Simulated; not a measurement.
# AlGa3Sb2: what a guessed cell relaxes into

Aim: relax a trial structure of AlGa3Sb2 and see where it ends.

Program: an electronic-structure code. Level of theory: DFT PBE, scalar-relativistic, plane waves, PAW. These are calculated values, not measurements.

## (1) The starting structure

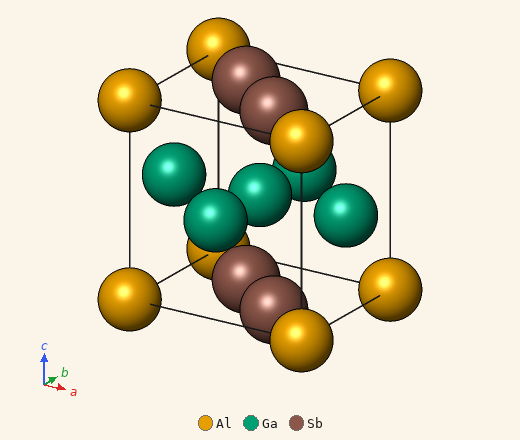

Start, viewed slightly off an axis; aluminium amber, gallium teal, antimony brown. Atoms on the faces are drawn again on the opposite ones.

As a file:

```
Al Ga Sb
1.0
     5.88967    0.00000    0.00000
    -2.94483    5.10060    0.00000
     0.00000    0.00000    4.51943
Al Ga Sb
1 3 2
Direct
  0.00000 0.00000 0.00000
  0.50000 0.00000 0.50000
  0.50000 0.50000 0.50000
  0.00000 0.50000 0.50000
  0.33333 0.66667 0.00000
  0.66667 0.33333 0.00000
```

Recipe of the guess: species swapped into a database cell of LaAl3Pd2 (P6/mmm, No. 191), with Al on the La sites, Ga on the Al sites and Sb on the Pd sites. Lengths come from tabulated atomic sizes and are only a guess.

## (2) The guess as it stands, on a coarse mesh

input.yaml

```yaml
crystal:
  lattice:
    - [5.88966997, 0.0, 0.0]
    - [-2.94483498, 5.10060381, 0.0]
    - [0.0, 0.0, 4.51943096]
  atoms:
    - { symbol: Al, position: [0.0, 0.0, 0.0] }
    - { symbol: Ga, position: [0.5, 0.0, 0.5] }
    - { symbol: Ga, position: [0.5, 0.5, 0.5] }
    - { symbol: Ga, position: [0.0, 0.5, 0.5] }
    - { symbol: Sb, position: [0.33333333, 0.66666667, 0.0] }
    - { symbol: Sb, position: [0.66666667, 0.33333333, 0.0] }
basis:
  ecutwfc: 420
kpoints:
  mp_grid: { grid: [3, 3, 4] }
hamiltonian:
  xc: pbe
scf:
  occupations: { method: gaussian, width: 0.1 }
  lower_state_search: "off"
output:
  forces: true
  stress: true
  eigenvalues: true
```

On the command line:

```console
> dft run input.yaml --threads 1 --pin off --max-ram 2560MiB --backend cpu --events-out ev --progress --plain --runs-dir out
```

The program printed, shortened:

```text
Warning: RAYON_NUM_THREADS=1 ignored (pool sized by the plan → 1); use --threads N
[...]
Pseudopotentials: kind: paw
Pseudopotential: Al, paw, valence charge 3, recommended cutoff 420 eV (normal), Al.paw
Pseudopotential: Ga, paw, valence charge 13, recommended cutoff 420 eV (normal), Ga.paw
Pseudopotential: Sb, paw, valence charge 15, recommended cutoff 420 eV (normal), Sb.paw
Functional definition: PBE
[...]
Crystal: 6 atoms, lattice volume = 135.768 Å³
Basis set: ecut = 420 eV, 2667 PW (Γ), exchange–correlation on 80×80×64 points (8 copies of the dense FFT grid, shifted against one another)
Bands: 44, of which v1, the nominal top of the filled ones, is band 36 counted from 1 (35 counted from 0)
[...]
SCF converged after 8 iterations
Free energy (F): -24853.211489 eV
[...]
E sigma→0 (E₀):  -24853.205797 eV
Entropy (-TS):   -0.011384 eV (-1.897 meV/atom)
Fermi energy:    9.842936 eV
[...]
--- Forces (eV/Å), atoms counted from 1 ---
  atom   1  Al     0.00000000    -0.00000000     0.00000000
  atom   2  Ga    -0.00000000     0.00000000     0.00000000
  atom   3  Ga     0.00000000    -0.00000000     0.00000000
  atom   4  Ga     0.00000000     0.00000000     0.00000000
  atom   5  Sb    -0.00000000    -0.00000000     0.00000000
  atom   6  Sb     0.00000000     0.00000000     0.00000000
[...]
--- Stress (GPa, compression-positive) ---
        4.684904      -0.000000       0.000000
       -0.000000       4.684904       0.000000
        0.000000       0.000000       9.290642
  P = ⅓ Tr σ = 6.2201 GPa (62.201 kbar)
--- Band table (eV; the first three rows and the last of 9) ---
[...]
```

Run time: 6.8 s. Hardware: 1 thread of Intel Xeon at 2.50GHz (Skylake/Cascade Lake), shared host; peak memory 0.42 GiB.

From the probe: pressure 6.2 GPa, largest force 0.00 eV/Å, gap on this mesh none (metal). A guess like this is first relaxed loosely on the coarse mesh.

(Continued in part 2 of 3.)
